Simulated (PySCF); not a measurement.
# C7H11N: magnetic properties

Wanted: magnetic properties for C7H11N (`C#CCNCCC=C`).

Computed with PySCF 2.14.0 and routines of our own; the level stands in each step. Atoms count from 0.

## Step 1: The starting structure

19 atoms, charge 0, multiplicity 1; geometry from: GFN2-xTB.

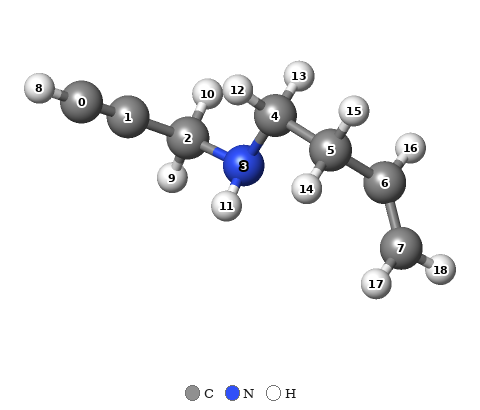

The starting geometry (carbon grey, nitrogen blue, hydrogen white).

## Step 2: Magnetic properties: GIAO B3LYP/pcSseg-1

Job settings and geometry (Å):

```
{"job": {"kind": "mag", "xc": "B3LYP", "basis": "pcSseg-1", "isotopologues": 2}, "charge": 0, "multiplicity": 1}
C     -3.359080    -1.659623     0.728007
C     -2.342026    -1.730503     0.100022
C     -1.046097    -1.733312    -0.567602
N     -0.088765    -0.793525    -0.008258
C     -0.456299     0.598767    -0.185025
C      0.566550     1.505368     0.502418
C      1.940116     1.285340    -0.045224
C      2.985010     0.923926     0.673667
H     -4.269277    -1.630870     1.249645
H     -0.612797    -2.737169    -0.497671
H     -1.183523    -1.489484    -1.627261
H      0.045384    -0.988247     0.980146
H     -1.464410     0.823641     0.207044
H     -0.461885     0.800904    -1.261972
H      0.559373     1.315481     1.578065
H      0.269264     2.544893     0.336592
H      2.036874     1.435608    -1.112136
H      2.915310     0.764115     1.737415
H      3.956472     0.773940     0.234993
```

With the program's defaults for keys left out, this is: GIAO B3LYP/pcSseg-1 magnetisability, rotational g tensor and spin-rotation constants, non-relativistic, gas phase.

Launch:

```console
OMP_NUM_THREADS=1 python excited_run.py task.json out
```

The driver reads the jobs from task.json and runs them one after another.

What it wrote:

```text
coarse grid: 15488 points
cycle   1  E = -327.8402860655  dE =  9.015e-01  |g| = 5.363e-01  |ddm| = 3.967e+00
cycle   2  E = -327.8325430289  dE =  7.743e-03  |g| = 5.739e-01  |ddm| = 1.276e+00
cycle   3  E = -327.9145642588  dE = -8.202e-02  |g| = 8.572e-02  |ddm| = 6.570e-01
cycle   4  E = -327.9157232073  dE = -1.159e-03  |g| = 4.427e-02  |ddm| = 1.152e-01
cycle   5  E = -327.9161101002  dE = -3.869e-04  |g| = 1.803e-02  |ddm| = 3.946e-02
cycle   6  E = -327.9161818565  dE = -7.176e-05  |g| = 5.655e-03  |ddm| = 1.653e-02
cycle   7  E = -327.9161892040  dE = -7.348e-06  |g| = 1.232e-03  |ddm| = 4.996e-03
final grid: 148544 points
cycle   8  E = -327.9821203856  dE = -4.643e-05  |g| = 6.596e-03  |ddm| = 3.291e-02
cycle   9  E = -327.9821179591  dE =  2.426e-06  |g| = 7.294e-03  |ddm| = 1.245e-02
cycle  10  E = -327.9821317192  dE = -1.376e-05  |g| = 5.760e-04  |ddm| = 6.739e-03
cycle  11  E = -327.9821317783  dE = -5.906e-08  |g| = 3.060e-04  |ddm| = 6.833e-04
cycle  12  E = -327.9821317974  dE = -1.916e-08  |g| = 1.253e-04  |ddm| = 2.729e-04
cycle  13  E = -327.9821318011  dE = -3.652e-09  |g| = 3.772e-05  |ddm| = 1.083e-04
cycle  14  E = -327.9821318014  dE = -3.037e-10  |g| = 1.210e-05  |ddm| = 3.588e-05
converged SCF energy = -327.9821318014

Magnetisability tensor (1e-30 J/T^2)
    -1325.56      -30.50       11.64
      -30.50    -1354.21      -25.45
       11.64      -25.45    -1207.18
isotropic -1295.65   principal values   -1375.04  -1311.29  -1200.62
isotropic susceptibility -78.026 1e-6 cm^3/mol

Inertial axes            a          b          c
rot. const./GHz      5.5765     0.8606     0.8123
chi total           -81.956    -79.778    -72.344
chi diamagnetic    -341.786  -1493.238  -1577.700
chi paramagnetic    259.830   1413.460   1505.356
quadrupole/D A       -3.691      0.245      3.446
g nuclear            0.6700     0.5680     0.5677
g electronic        -0.6807    -0.5715    -0.5745
g total             -0.0107    -0.0035    -0.0068

Spin-rotation constants (kHz, H = +C I.J)
atom  isotope        aa         bb         cc
  3    14N        0.332      0.063      0.033
  8     1H       -0.277     -0.057     -0.081
  9     1H       -0.622      0.026     -0.061
 10     1H       -0.620     -0.090      0.039
 11     1H       -0.725     -0.117      0.015
 12     1H       -0.173     -0.016     -0.084
 13     1H       -0.549     -0.100      0.030
 14     1H       -0.623     -0.098      0.031
 15     1H       -0.542      0.008     -0.070
 16     1H       -0.561     -0.087      0.073
 17     1H       -0.594     -0.090      0.068
 18     1H       -0.117     -0.015     -0.072
  0    13C*       1.074      0.193      0.233
  1    13C*       1.157      0.201      0.260
  2    13C*       0.904      0.164      0.164
  4    13C*       1.183      0.166      0.164
  5    13C*       1.003      0.161      0.156
  6    13C*       1.619      0.257      0.374
  7    13C*       1.439      0.228      0.313
* in the singly substituted isotopologue

Isotopologues: g along a, b, c
2H    at 8,9,10,11,12,1    -0.0081    -0.0031    -0.0060
13C   at 0                 -0.0107    -0.0034    -0.0067
```

It took 37 s on 1 thread of Intel Xeon 6975P-C, shared host; peak memory 0.92 GiB.

In short:

```
              quantity                      value
       magnetisability           -1296·10⁻³⁰ J/T²
  molar susceptibility         -78.0·10⁻⁶ cm³/mol
rotational g (a, b, c)  -0.0107, -0.0035, -0.0068
```

Orbitals, density, ELF and potential are computed afterwards from the orbital file.

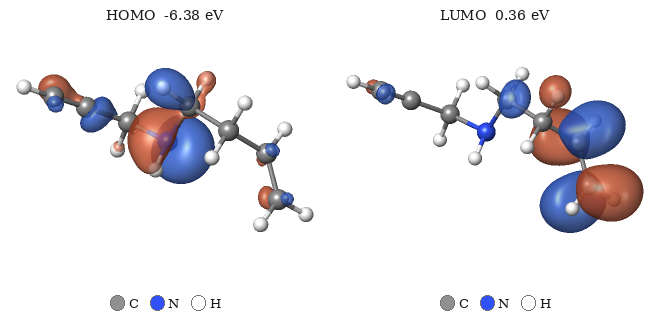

B3LYP/pcSseg-1 orbitals near the gap, drawn at the value that encloses 70 % of each; the two colours are the two signs.

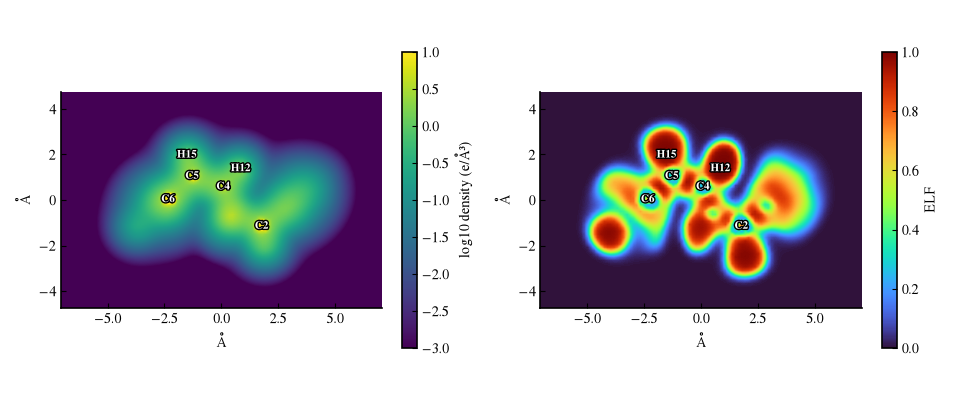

Density (left) and ELF (right) in a plane through or near 6 of the atoms.

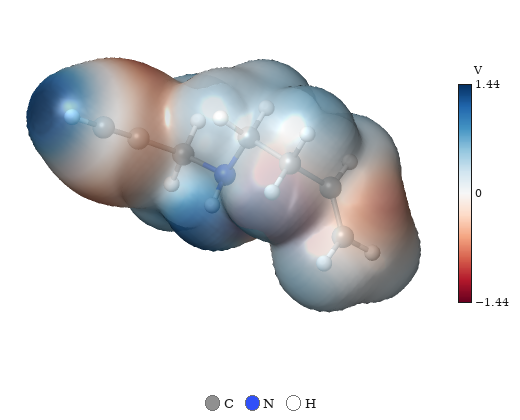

The potential that a unit positive charge feels on the 0.002 e/bohr³ surface, from -1.44 V near N3 to 1.25 V near H8.

## Step 3: Magnetic properties: GIAO HCTH407/6-311G**

Settings changed since step 2:

```diff
@@ -1,2 +1,2 @@
-{"job": {"kind": "mag", "xc": "B3LYP", "basis": "pcSseg-1", "isotopologues": 2}, "charge": 0, "multiplicity": 1}
+{"job": {"kind": "mag", "xc": "HCTH407", "basis": "6-311G**"}, "charge": 0, "multiplicity": 1}
 C     -3.359080    -1.659623     0.728007
```

With the program's defaults for keys left out, this is: GIAO HCTH407/6-311G** magnetisability, rotational g tensor and spin-rotation constants, non-relativistic, gas phase.

What it wrote:

```text
coarse grid: 15488 points
cycle   1  E = -327.9544748860  dE =  7.215e-01  |g| = 6.653e-01  |ddm| = 3.558e+00
cycle   2  E = -327.8575318763  dE =  9.694e-02  |g| = 9.124e-01  |ddm| = 1.853e+00
cycle   3  E = -328.0768014450  dE = -2.193e-01  |g| = 1.374e-01  |ddm| = 1.273e+00
cycle   4  E = -328.0802266930  dE = -3.425e-03  |g| = 6.551e-02  |ddm| = 2.156e-01
cycle   5  E = -328.0811031093  dE = -8.764e-04  |g| = 2.541e-02  |ddm| = 6.473e-02
cycle   6  E = -328.0812585692  dE = -1.555e-04  |g| = 9.138e-03  |ddm| = 2.508e-02
cycle   7  E = -328.0812772126  dE = -1.864e-05  |g| = 2.974e-03  |ddm| = 7.478e-03
cycle   8  E = -328.0812788869  dE = -1.674e-06  |g| = 1.489e-03  |ddm| = 2.469e-03
final grid: 148544 points
cycle   9  E = -328.0703762301  dE = -1.495e-04  |g| = 8.236e-03  |ddm| = 6.847e-02
cycle  10  E = -328.0703028510  dE =  7.338e-05  |g| = 1.905e-02  |ddm| = 1.897e-02
cycle  11  E = -328.0703873766  dE = -8.453e-05  |g| = 4.305e-03  |ddm| = 1.406e-02
cycle  12  E = -328.0703920012  dE = -4.625e-06  |g| = 7.038e-04  |ddm| = 2.959e-03
cycle  13  E = -328.0703920538  dE = -5.265e-08  |g| = 4.900e-04  |ddm| = 9.115e-04
cycle  14  E = -328.0703921128  dE = -5.894e-08  |g| = 1.286e-04  |ddm| = 3.888e-04
cycle  15  E = -328.0703921169  dE = -4.102e-09  |g| = 3.053e-05  |ddm| = 1.436e-04
cycle  16  E = -328.0703921171  dE = -2.153e-10  |g| = 7.046e-06  |ddm| = 3.592e-05
converged SCF energy = -328.0703921171

Magnetisability tensor (1e-30 J/T^2)
    -1293.36      -30.10       12.51
      -30.10    -1324.33      -26.88
       12.51      -26.88    -1175.98
isotropic -1264.56   principal values   -1344.38  -1280.58  -1168.70
isotropic susceptibility -76.153 1e-6 cm^3/mol

Inertial axes            a          b          c
rot. const./GHz      5.5765     0.8606     0.8123
chi total           -80.034    -78.010    -70.416
chi diamagnetic    -339.979  -1491.583  -1575.959
chi paramagnetic    259.945   1413.573   1505.543
quadrupole/D A       -3.815      0.379      3.436
g nuclear            0.6700     0.5680     0.5677
g electronic        -0.6810    -0.5715    -0.5746
g total             -0.0110    -0.0035    -0.0069

Spin-rotation constants (kHz, H = +C I.J)
atom  isotope        aa         bb         cc
  3    14N        0.329      0.061      0.035
  8     1H       -0.275     -0.057     -0.082
  9     1H       -0.621      0.028     -0.060
 10     1H       -0.621     -0.090      0.041
 11     1H       -0.719     -0.116      0.018
 12     1H       -0.159     -0.015     -0.082
 13     1H       -0.547     -0.099      0.032
 14     1H       -0.618     -0.097      0.033
 15     1H       -0.539      0.010     -0.070
 16     1H       -0.554     -0.086      0.074
 17     1H       -0.591     -0.090      0.069
 18     1H       -0.114     -0.015     -0.072
  0    13C*       1.007      0.177      0.215
  1    13C*       1.107      0.188      0.242
  2    13C*       0.855      0.158      0.159
  4    13C*       1.134      0.158      0.158
  5    13C*       0.954      0.155      0.150
  6    13C*       1.526      0.241      0.352
  7    13C*       1.349      0.213      0.291
* in the singly substituted isotopologue
```

It took 44 s on 1 thread of Intel Xeon 6975P-C, shared host; peak memory 0.71 GiB.

Key values:

```
              quantity                      value
       magnetisability           -1265·10⁻³⁰ J/T²
  molar susceptibility         -76.2·10⁻⁶ cm³/mol
rotational g (a, b, c)  -0.0110, -0.0035, -0.0069
```

## Step 4: Magnetic properties: GIAO B97-2/6-31G

Job settings and geometry (Å):

```
{"job": {"kind": "mag", "xc": "B97-2", "basis": "6-31G", "scf": {"max_cycle": 85}}, "charge": 0, "multiplicity": 1}
C     -3.023172    -1.493661     0.655206
C     -2.107823    -1.557453     0.090020
C     -0.941487    -1.559981    -0.510842
N     -0.079888    -0.714173    -0.007432
C     -0.410669     0.538890    -0.166522
C      0.509895     1.354831     0.452176
C      1.746104     1.156806    -0.040702
C      2.686509     0.831533     0.606300
H     -3.842349    -1.467783     1.124680
H     -0.551517    -2.463452    -0.447904
H     -1.065171    -1.340536    -1.464535
H      0.040846    -0.889422     0.882131
H     -1.317969     0.741277     0.186340
H     -0.415696     0.720814    -1.135775
H      0.503436     1.183933     1.420258
H      0.242338     2.290404     0.302933
H      1.833187     1.292047    -1.000922
H      2.623779     0.687704     1.563674
H      3.560825     0.696546     0.211494
```

Method: GIAO B97-2/6-31G magnetisability, rotational g tensor and spin-rotation constants, non-relativistic, gas phase.

What it wrote:

```text
final grid: 148544 points
cycle   1  E = -327.3693816645  dE =  3.342e+00  |g| = 6.570e-01  |ddm| = 4.903e+00
cycle   2  E = -327.3937719128  dE = -2.439e-02  |g| = 6.055e-01  |ddm| = 2.139e+00
cycle   3  E = -327.4868399143  dE = -9.307e-02  |g| = 7.924e-02  |ddm| = 1.147e+00
cycle   4  E = -327.4882312287  dE = -1.391e-03  |g| = 2.296e-02  |ddm| = 1.576e-01
cycle   5  E = -327.4883367317  dE = -1.055e-04  |g| = 1.041e-02  |ddm| = 3.768e-02
cycle   6  E = -327.4883625761  dE = -2.584e-05  |g| = 2.459e-03  |ddm| = 1.590e-02
cycle   7  E = -327.4883639108  dE = -1.335e-06  |g| = 7.466e-04  |ddm| = 3.998e-03
cycle   8  E = -327.4883640500  dE = -1.392e-07  |g| = 1.844e-04  |ddm| = 1.146e-03
cycle   9  E = -327.4883640582  dE = -8.219e-09  |g| = 3.000e-05  |ddm| = 2.638e-04
cycle  10  E = -327.4883640584  dE = -2.295e-10  |g| = 5.858e-06  |ddm| = 1.000e-04
converged SCF energy = -327.4883640584

Magnetisability tensor (1e-30 J/T^2)
    -1222.96      -30.04       12.90
      -30.04    -1245.72      -22.62
       12.90      -22.62    -1137.72
isotropic -1202.13   principal values   -1267.51  -1209.64  -1129.24
isotropic susceptibility -72.394 1e-6 cm^3/mol

Inertial axes            a          b          c
rot. const./GHz      6.8846     1.0625     1.0029
chi total           -75.647    -73.486    -68.049
chi diamagnetic    -288.743  -1221.200  -1290.144
chi paramagnetic    213.096   1147.714   1222.095
quadrupole/D A       -3.043     -0.225      3.268
g nuclear            0.6700     0.5680     0.5677
g electronic        -0.6892    -0.5729    -0.5758
g total             -0.0192    -0.0049    -0.0081

Spin-rotation constants (kHz, H = +C I.J)
atom  isotope        aa         bb         cc
  3    14N        0.230      0.049      0.004
  8     1H       -0.504     -0.102     -0.143
  9     1H       -1.046      0.023     -0.107
 10     1H       -1.042     -0.152      0.039
 11     1H       -1.188     -0.195     -0.006
 12     1H       -0.382     -0.038     -0.143
 13     1H       -0.895     -0.167      0.026
 14     1H       -1.019     -0.161      0.025
 15     1H       -0.904     -0.002     -0.122
 16     1H       -0.913     -0.144      0.097
 17     1H       -0.977     -0.149      0.088
 18     1H       -0.275     -0.040     -0.119
  0    13C*       0.993      0.180      0.218
  1    13C*       1.132      0.194      0.242
  2    13C*       0.664      0.117      0.119
  4    13C*       0.949      0.130      0.121
  5    13C*       0.841      0.128      0.115
  6    13C*       1.453      0.231      0.367
  7    13C*       1.271      0.201      0.303
* in the singly substituted isotopologue
```

It took 13 s on 1 thread of Intel Xeon 6975P-C, shared host; peak memory 0.55 GiB.

All coordinates were scaled by 0.9, so these values belong to a distorted geometry and are kept out of the summary.

## Step 5: The levels compared

```
                level  ξ (10⁻³⁰ J/T²)     g(a)     g(b)  gap (eV)  functions  time
  GIAO B3LYP/pcSseg-1           -1296  -0.0107  -0.0035      6.74        191  37 s
GIAO HCTH407/6-311G**           -1265  -0.0110  -0.0035      4.83        210  44 s
```

## Step 6: What came out

| quantity | value |
| --- | --- |
| magnetisability (step 2, GIAO B3LYP/pcSseg-1) | -1296·10⁻³⁰ J/T² |
| molar susceptibility (step 2, GIAO B3LYP/pcSseg-1) | -78.0·10⁻⁶ cm³/mol |
| rotational g (a, b, c) (step 2, GIAO B3LYP/pcSseg-1) | -0.0107, -0.0035, -0.0068 |
| surface potential, least and greatest | -1.44 V and 1.25 V |
| magnetisability over the levels | -1296 to -1265·10⁻³⁰ J/T² |
| runs | 0 failed, 1 ended on unsound input |

**Reading.** The magnetisability spreads by 2.4 % over 2 levels of like cost. Two levels can agree by chance, so this spread shows no convergence. Vibrational averaging and real surroundings are missing from these values.
